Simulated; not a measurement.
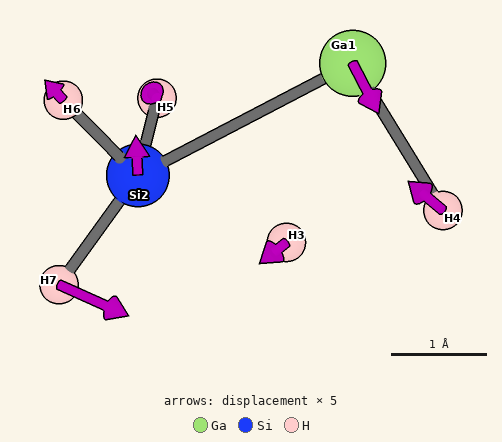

This is a constrained relaxation of GaSiH5. The starting structure is drawn; purple arrows show the displacements, magnified 5 times. The two geometries are superimposed by the best rigid fit.

Style: ball-and-stick. Shown at a tilt.

The reaction that was planned forms Si2–H3 and breaks Ga1–Si2, Ga1–H3 (atoms numbered from 1 in input order).

The calculation used RKS PBE0-D4/def2-SVP.

Input
```yaml
crystal:
  periodic: [false, false, false]
  atoms:
    - {symbol: Ga, position_ang: [-0.981500, -0.604400, 1.537300]}
    - {symbol: Si, position_ang: [0.701700, 0.418500, -0.351100]}
    - {symbol: H, position_ang: [-0.874300, -0.572400, -0.483400]}
    - {symbol: H, position_ang: [-2.313000, -1.367900, 0.405200]}
    - {symbol: H, position_ang: [1.797900, -0.254400, 0.382200]}
    - {symbol: H, position_ang: [0.489400, 1.758000, 0.237900]}
    - {symbol: H, position_ang: [1.179700, 0.622700, -1.728100]}
basis:
  gaussian: {orbitals: def2-SVP}
hamiltonian: {xc: pbe0, dispersion: d4}
relax: {f_tol: 0.08, max_steps: 120, escape_saddle: false, constraints: [{distance: [1, 2]}, {distance: [0, 1]}, {distance: [0, 2]}]}
```

Run as
```bash
dft run in.yaml --threads 2 --pin off --events-out ev --progress --plain --max-ram 4352MiB
```

**Describe the change and its energy.**

Over 2 geometry steps the energy falls by 5.55 kcal/mol. Largest force component left free by the constraints: 0.95 eV/Å at the start, 0.069 eV/Å at the end. The largest move after the best rigid fit is that of H7, 0.18 Å. By element the largest moves are H 0.18 Å, Ga 0.14 Å, Si 0.09 Å. Among the contacts that change: Ga1–H4 1.907 → 1.668 Å, Si2–H7 1.472 → 1.501 Å, Si2–H5 1.481 → 1.491 Å. Among the angles between lasting bonds that change: Ga1–Si2–H7 154.1° → 140.8°, Ga1–Si2–H5 86.8° → 92.4°, H5–Si2–H6 108.7° → 112.6°. The run took 5.5 s on 2 threads of Arm Neoverse V2 (shared host).
